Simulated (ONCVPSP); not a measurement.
Run report: Zn, pseudopotential generation

- system: zinc (Zn, Z = 30), core [Ne], reference valence 3s2 3p6 3d10 4s2, valence charge 20.
- method: ONCV potential, PBE, scalar-relativistic, made with ONCVPSP 4.0.1

## Input
```
# ATOM AND REFERENCE CONFIGURATION
# atsym  z   nc   nv     iexc    psfile
  Zn 30.00    3    4        4      upf
#
#   n    l    f
    1    0    2.00
    2    0    2.00
    2    1    6.00
    3    0    2.00
    3    1    6.00
    3    2   10.00
    4    0    2.00
#
# PSEUDOPOTENTIAL AND OPTIMIZATION
# lmax
    2
#
#   l,   rc,      ep,       ncon, nbas, qcut
    0    0.40    0.00    4    8   35.90
    1    1.00    0.00    4    7   13.80
    2    0.95    0.00    4    8   14.60
#
# LOCAL POTENTIAL
# lloc, lpopt,  rc(5),   dvloc0
    4    5    0.40    0.00
#
# VANDERBILT-KLEINMAN-BYLANDER PROJECTORs
# l, nproj, debl
    0    2    2.40
    1    2    0.70
    2    1    3.30
#
# MODEL CORE CHARGE
# icmod, fcfact, rcfact
    0    0.00    0.00
#
# LOG DERIVATIVE ANALYSIS
# epsh1, epsh2, depsh
   -6.00    5.00    0.04
#
# OUTPUT GRID
# rlmax, drl
    6.00    0.01
#
# TEST CONFIGURATIONS
# ncnf
    4
# nvcnf
#   n    l    f
    4
    3    0    2.00
    3    1    6.00
    3    2   10.00
    4    0    1.00
#
    4
    3    0    2.00
    3    1    6.00
    3    2   10.00
    4    0    0.00
#
    4
    3    0    2.00
    3    1    6.00
    3    2    9.00
    4    0    0.00
#
    5
    3    0    2.00
    3    1    6.00
    3    2    9.00
    4    0    2.00
    4    1    1.00
#
```

Hardware: 1 CPU thread, shared host.

Command:
```bash
oncvpsp.x < Zn.dat > Zn.out
```

## Output (extracts)
```
ONCVPSP  (Optimized Norm-Conservinng Vanderbilt PSeudopotential)
scalar-relativistic version 4.0.1

#   n    l    f        energy (Ha)
    1    0    2.00    -3.5006446E+02
    2    0    2.00    -4.2567923E+01
    2    1    6.00    -3.6897366E+01
    3    0    2.00    -4.7492011E+00
    3    1    6.00    -3.0649849E+00
    3    2   10.00    -3.7265387E-01
    4    0    2.00    -2.1971926E-01

Reference configufation results
  iterations    29
  all-electron total energy (Ha)   -1.79601874D+03

Begin loop to  construct optimized pseudo wave functions
and semi-local pseudopoentials for all angular momenta

Calculating optimized projector #   1

 for l=   0

    Fraction of norm inside rc  0.100923
    Optimizing pswf for qcut=  35.91 a_B^-1,  ecut= 644.91 Ha

optimize: ERROR ps0norm > uunorm, code will stop
```

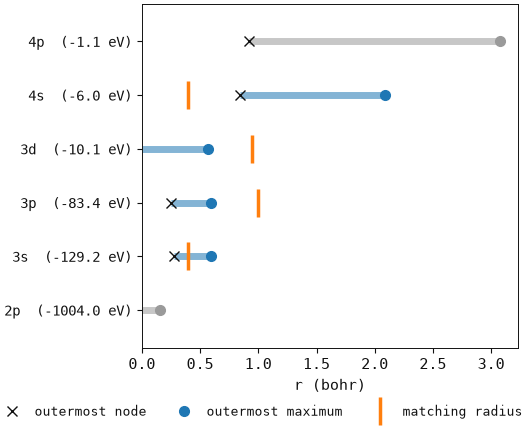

Fig. 1: Outer shells of the all-electron reference atom: each bar runs from the outermost node (or the nucleus) to the outermost maximum of u(r); the tick is the radius chosen for the pseudo-wave. Shells without a tick have no pseudo-wave of their own. Levels, nodes and maxima are from ld1.x, scalar-relativistic.

- Radii against the shells: 3s: 0.40 bohr, between node and maximum; 3p: 1.00 bohr, outside the maximum; 3d: 0.95 bohr, outside the maximum; 4s: 0.40 bohr, inside the outermost node.

## What the run reported

- outcome: ended with an error

## What went wrong

The generator stopped with the message “optimize: ERROR ps0norm > uunorm, code will stop”. In words: the continuity conditions at rc already need more norm inside rc than the all-electron wave has, so norm conservation cannot be met. It was at work on the s channel when it stopped.

Time and hardware: the ONCVPSP run behind this lasted 0.22 s of wall time on one thread (processor not recorded).
